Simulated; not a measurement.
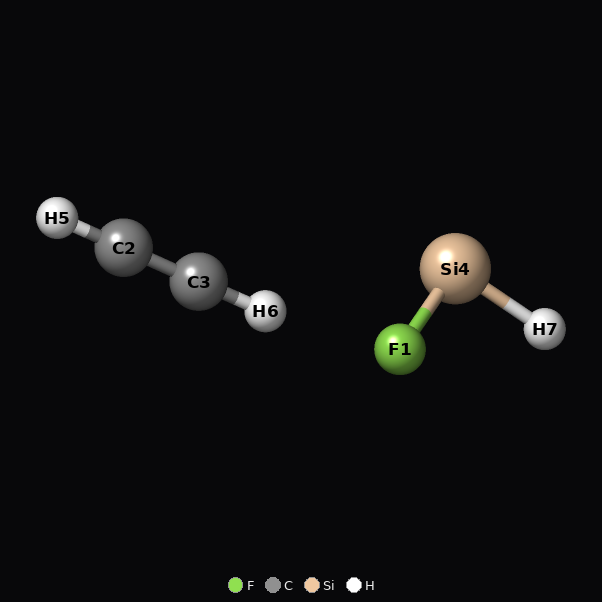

Numbered structure. The computed structure is the end point of a PBE-D4/def2-SVP optimisation. No frequency run is at hand to confirm it as a minimum.

Which atoms are bonded, and how long are the bonds?

```tsv
bond	length (Å)
F1–Si4	1.666
C2–C3	1.221
C2–H5	1.082
C3–H6	1.085
Si4–H7	1.562
```

A run of the calculation behind this (7 atoms in its input) took 33 s on 2 threads of Arm Neoverse V2. The host was shared, so the time is rough. The program was a development build.
